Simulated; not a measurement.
H₅NSi₂ (SMILES [SiH]N[SiH3])

The calculation's input:

```
crystal:
  periodic: [false, false, false]
  atoms:
    - {symbol: N, position_ang: [1.474259, -0.870840, 0.842561]}
    - {symbol: Si, position_ang: [1.910257, 0.776558, 0.505409]}
    - {symbol: Si, position_ang: [0.617397, -1.993601, -0.220533]}
    - {symbol: H, position_ang: [1.286653, 0.743859, -0.908057]}
    - {symbol: H, position_ang: [1.742382, -1.233608, 1.757696]}
    - {symbol: H, position_ang: [0.468569, -3.294793, 0.499785]}
    - {symbol: H, position_ang: [1.383619, -2.216041, -1.479955]}
    - {symbol: H, position_ang: [-0.734268, -1.466732, -0.564165]}
basis:
  gaussian: {orbitals: def2-TZVPD}
hamiltonian: {xc: pbe0}
output: {forces: true, orbitals: {seedname: orbitals}}
```

Run with:

```sh
dft run input.yaml --threads 1 --pin off --max-ram 2610MiB --events-out events.jsonl --progress --plain --runs-dir runs
```

Geometry: r2SCAN-D4/def2-SVP.

The calculation used isolated molecule in a Gaussian basis; Kohn-Sham density functional theory, functional PBE0.

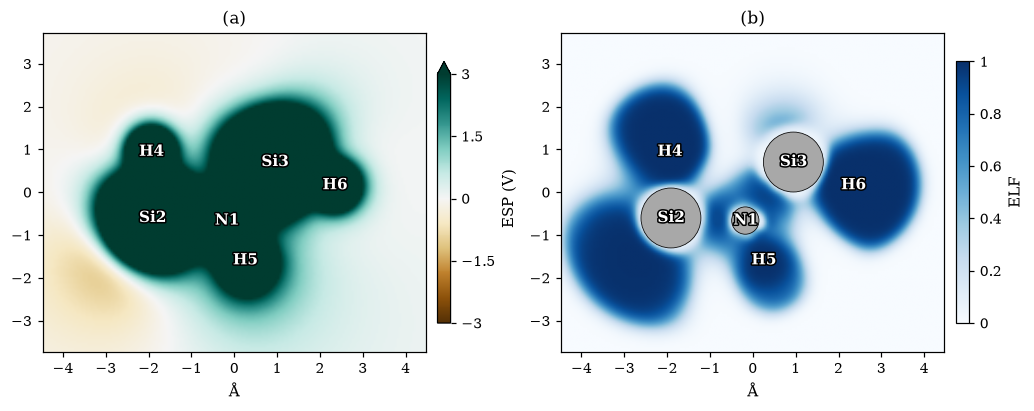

Figure 1. (a) electrostatic potential; (b) ELF on the plane of atoms N1, Si2 and H4. Grey discs cover the atomic cores in the ELF map.

What do the fields say about this system?

- Atoms in the plane: N, Si and H.
- Si–N (1.74 Å): the ELF peaks at about 0.90 between the atoms; a polar covalent bond.
- N–H (1.02 Å): the ELF climbs to about 1 towards the hydrogen, as it does in any bond to H (an ordinary covalent bond to hydrogen).
- Si–H (1.49 Å): the ELF climbs to about 1 towards the hydrogen.
- The ELF also peaks beside Si2, away from the bonds: lone-pair regions.
- In this plane, outside the dense part of the molecule, the potential is most negative (−1.0 V) near Si2.

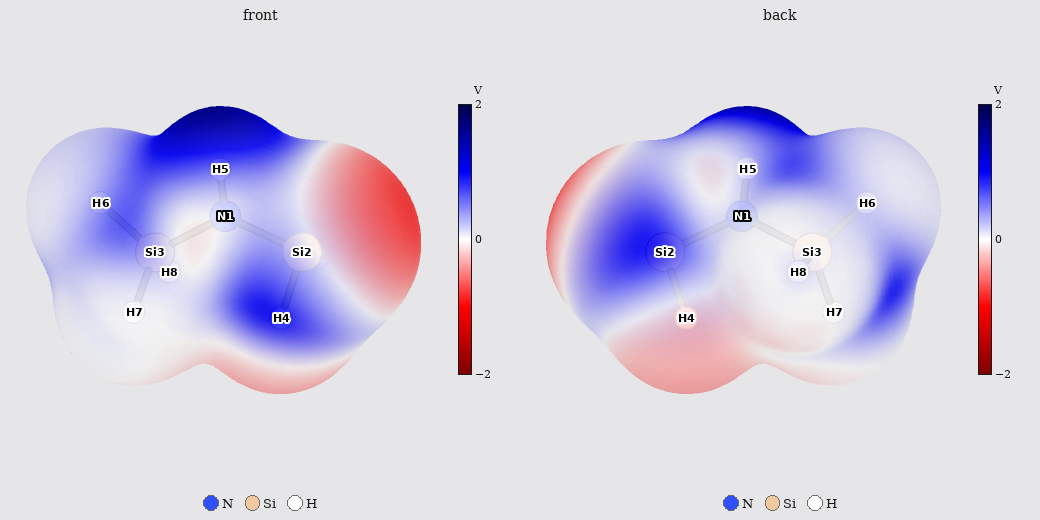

Figure 2. The molecular electrostatic potential painted on the density surface at 0.001 e/bohr³, seen from the front and from behind; the colour scale runs from red (negative) to blue (positive).

Where is the surface potential most negative and most positive?

The most negative region (about −0.8 V) lies over Si2, the most positive (about +1.6 V) over H5.

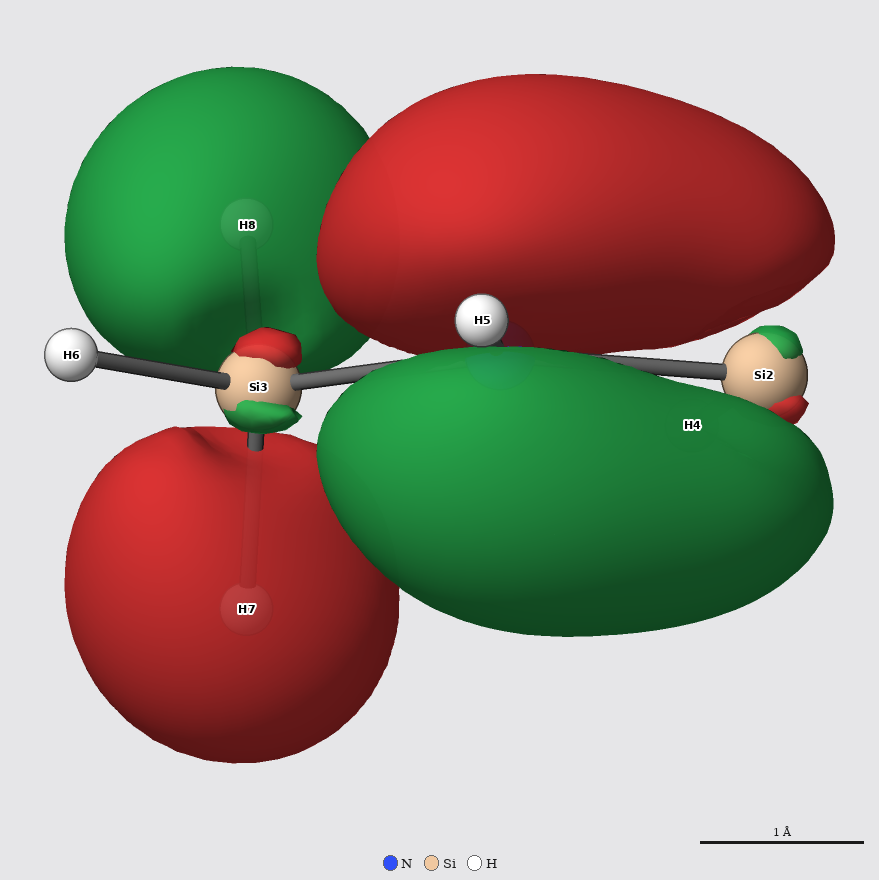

Figure 3. The HOMO−1 at ±0.08 Å⁻³ᐟ² (green and red are the two phases), seen from one side.

Where does this orbital lie, and at what energy?

By Hirshfeld shares it lies mainly on N1 (about 45 %), Si3 (about 15 %), Si2 (about 15 %), H8 (about 10 %) and H7 (about 10 %). Its energy is −8.35 eV.

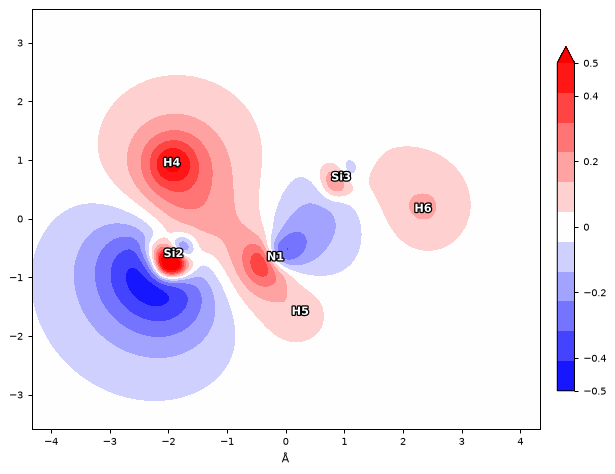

Figure 4. The HOMO on the plane of atoms N1, Si3 and H6 (values in Å⁻³ᐟ²; the overall sign is arbitrary).

Where does this orbital lie, and at what energy?

By Hirshfeld shares it lies mainly on Si2 (about 75 %), H4 (about 15 %) and N1 (about 5 %). Its energy is −6.56 eV.

The run behind this (8 atoms in its input) took 6.3 s (wall time) on one thread of Arm Neoverse V2. The host was shared, so the time is rough. The program was a development build.
